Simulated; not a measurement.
## Electronic structure of BH4P (SMILES BP) in real space

```xyz
6

B     0.0027   -0.8680    0.1189
P     0.3787    0.9288    0.2596
H    -0.7775   -1.3512    0.8429
H     0.6592   -1.5409   -0.5759
H     0.5991    1.3191   -1.0437
H    -0.8623    1.5122    0.3982
```

Geometry: GFN2-xTB.

Computed with isolated molecule in a Gaussian basis; Hartree-Fock.

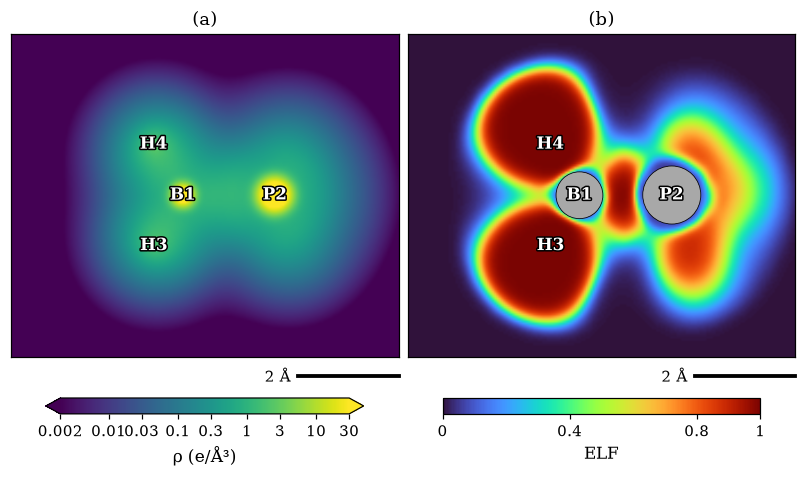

Figure 1. (a) total electron density; (b) ELF on the plane of atoms P2, B1 and H4. Grey discs cover the atomic cores in the ELF map.

Q: Describe what can be read from this map.

A:
- The section cuts through B, P and H sites.
- B–P (1.84 Å): ρ at the midpoint is about 1.2 e/Å³; the ELF peaks at about 1 between the atoms, as expected for a covalent bond.
- B–H (1.17 Å): the density is about 1.3 e/Å³ at the midpoint; the ELF climbs to about 1 towards the hydrogen, as it does in any bond to H; an ordinary covalent bond to hydrogen.

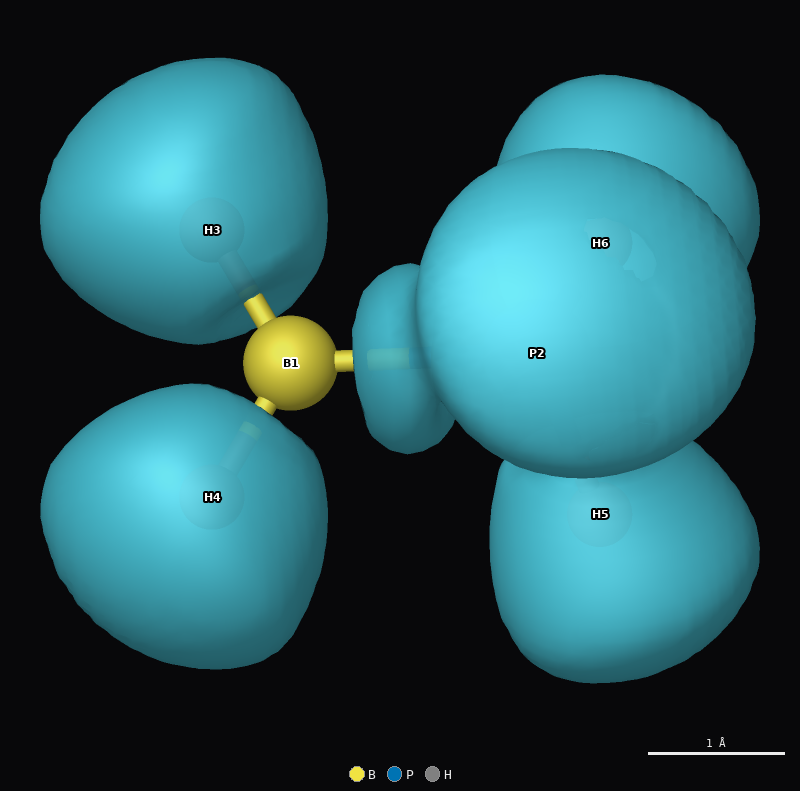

Figure 2. Isosurface of the electron localisation function at 0.75 (cyan), seen at a tilt. Core shells and regions of very low density are left out.

Q: Describe the localisation domains.

A: The surface consists of two regions around hydrogen nuclei and one joined region spread over several atoms (H, P), in which their bonds and any lone pairs are merged.

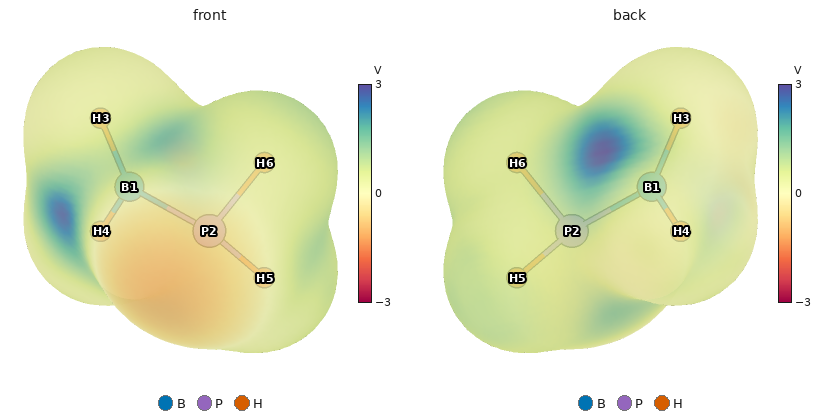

Figure 3. The molecular electrostatic potential painted on the density surface at 0.004 e/bohr³, seen from the front and from behind; the colour scale runs from red (negative) to blue (positive).

Q: Which sites attract a positive test charge, and which a negative one?

A: A positive charge is drawn to the negative regions and a negative charge to the positive ones. The most negative region (about −1.0 V, or −23 kcal/mol for a unit charge) lies over P2, the most positive (about +2.8 V, or +65 kcal/mol for a unit charge) over B1.

Q: How polar is the molecule by this calculation?

A: Its dipole moment is 0.86 D.

The run behind this (6 atoms in its input) needed 0.91 s of wall time on one thread of Arm Neoverse V2. The command was `dft run in.yaml --threads 1 --pin off --max-ram 2610MiB --events-out events.jsonl --progress --plain --runs-dir runs`. The host was shared, so the time is rough. The program was a development build.
